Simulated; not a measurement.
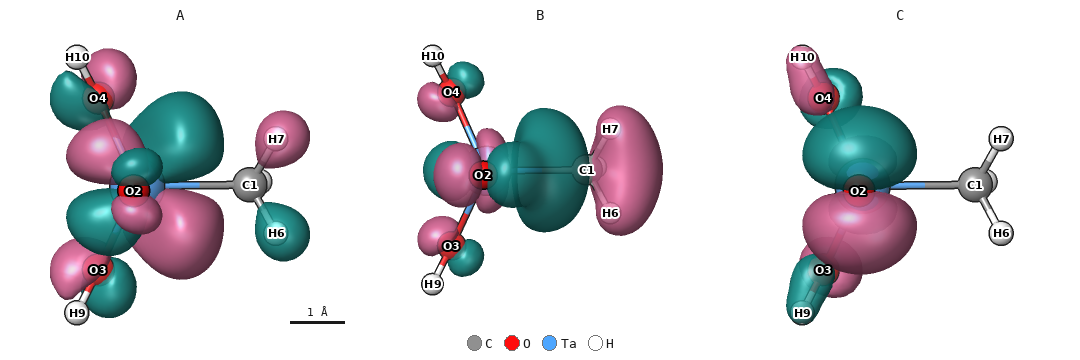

The picture shows: CH5O3Ta. Three frontier orbitals at ±0.1 Å⁻³ᐟ² (teal and pink are the two phases), in no order.

Geometry: PBE0-D4/def2-SVP; core potentials replace the inner electrons of Ta.

Method: isolated molecule in a Gaussian basis; Kohn-Sham density functional theory, functional PBE0.

```xyz
10

C    -0.3047   -1.3497   -0.6924
O     1.5426   -0.0360    1.3693
O    -1.2624    0.9977    1.3892
O     0.8395    1.7136   -0.9504
Ta    0.2426    0.4564    0.3521
H    -0.6088   -2.1347    0.0202
H     0.5503   -1.7404   -1.2694
H    -1.1413   -1.1686   -1.3891
H    -1.4517    1.0725    2.3282
H     1.6770    2.1379   -1.1546
```

Which picture is the HOMO−1, the HOMO and the LUMO?

C is the HOMO−1 (−9.20 eV). By Hirshfeld shares it lies mainly on O2 (about 70 %) and Ta5 (about 20 %). B is the HOMO (−8.37 eV). It lies mainly on C1 (about 45 %), Ta5 (about 25 %) and O2 (about 10 %). A is the LUMO (−0.72 eV). Its weight (Hirshfeld) is mainly on Ta5 (about 65 %), O4 (about 5 %) and O3 (about 5 %).

What is the HOMO–LUMO gap?

7.65 eV between the orbital energies.

Cost: the run behind this (10 atoms in its input) took 8.4 s (wall time) on 2 threads of Arm Neoverse V2. Command: `dft run input.yaml --threads 2 --pin off --max-ram 5220MiB --events-out events.jsonl --progress --plain --runs-dir runs`. The host was shared with other jobs. The program was a development build.
